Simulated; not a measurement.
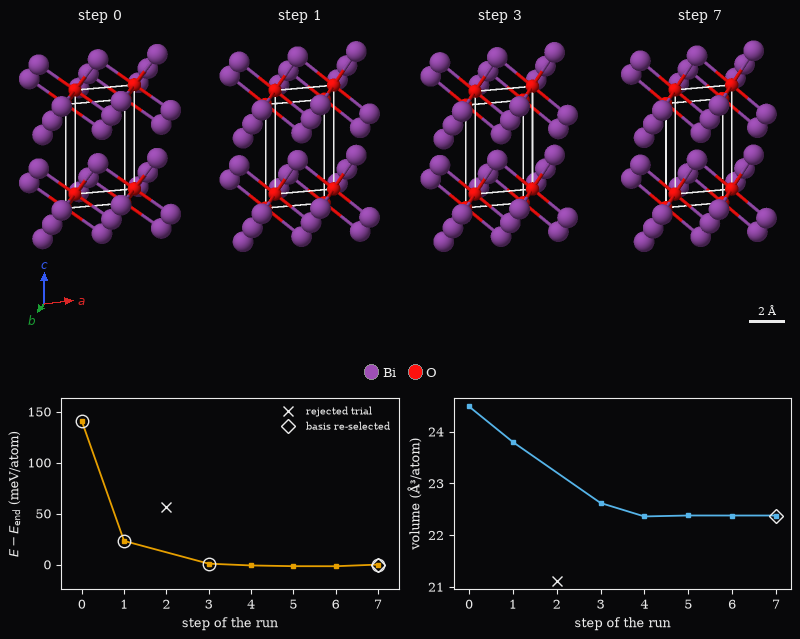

Frames of a relaxation of crystalline Bi₂O (a generated structure, set up in P-3m1) (coarse preliminary run), marked on the history of the run. A ball-and-stick model of the cell of the calculation, seen from a free direction.

Level of theory: DFT PBE, scalar-relativistic, plane waves, PAW.

Input file:
```yaml
crystal:
  lattice:
    - [3.70000156, 0.0, 0.0]
    - [-1.85000078, 3.20429534, 0.0]
    - [0.0, 0.0, 6.19635917]
  atoms:
    - { symbol: Bi, position: [0.33333333, 0.66666667, 0.23212694] }
    - { symbol: Bi, position: [0.66666667, 0.33333333, 0.76787306] }
    - { symbol: O, position: [0.0, 0.0, 0.0] }
basis:
  ecutwfc: 420
kpoints:
  mp_grid: { grid: [6, 6, 4] }
hamiltonian:
  xc: pbe
scf:
  occupations: { method: gaussian, width: 0.1 }
  lower_state_search: "off"
output:
  forces: true
  stress: true
  eigenvalues: true
relax:
  adjacent_minimum: "off"
  f_tol: 0.04
  max_steps: 70
  cell: { stress_tol: 0.4 }
```

Launched with:
```bash
dft run input.yaml --threads 1 --pin off --max-ram 2560MiB --backend cpu --events-out ev --progress --plain --runs-dir out
```

Q: What happens along the run?

A: The largest moves relative to the cell, 0.23 Å, are those of Bi1 and Bi2. Bi1 goes along +c. O stays in place. The drawn cell changes as follows: a = b 3.700 → 3.534 Å (−4.5 %), c 6.196 → 6.207 Å (+0.2 %); the volume changes by −8.6 %. Near-neighbour distances that change, for instance: Bi1–O3 2.575 → 2.634 Å. Bond angles that change, for instance: Bi1–O3–Bi1 91.8° → 84.3°, O3–Bi1–O3 91.8° → 84.3°, Bi1–O3–Bi2 88.2° → 95.7°. The space group stays P-3m1 (No. 164). After 5 accepted moves (7 points after the start) the energy has fallen by 141 meV per atom. The largest force component goes from 1.3 to 0.0097 eV/Å. Pressure: −0.82 GPa at the start and −0.08 GPa at the end. The line search rejected the trial step at point 2 of the run, counted from 0. At 1 point the geometry stayed and the basis and grid were re-selected for the new cell (energy shift of 1.6 meV per atom at most each time). Cost: 30 s on 1 thread of Intel(R) Xeon(R) Processor @ 2.70GHz, on a shared host, peak memory 0.38 GiB. Energy changes below include the shifts from bases selected anew. From step 0 to 1: Bi atoms move most (0.19 Å), volume −2.8 %, energy −118 meV per atom. From step 1 to 3: Bi atoms move most (0.03 Å), volume −5.0 %, energy −22.3 meV per atom. From step 3 to 7: volume −1.1 %, energy −0.9 meV per atom.
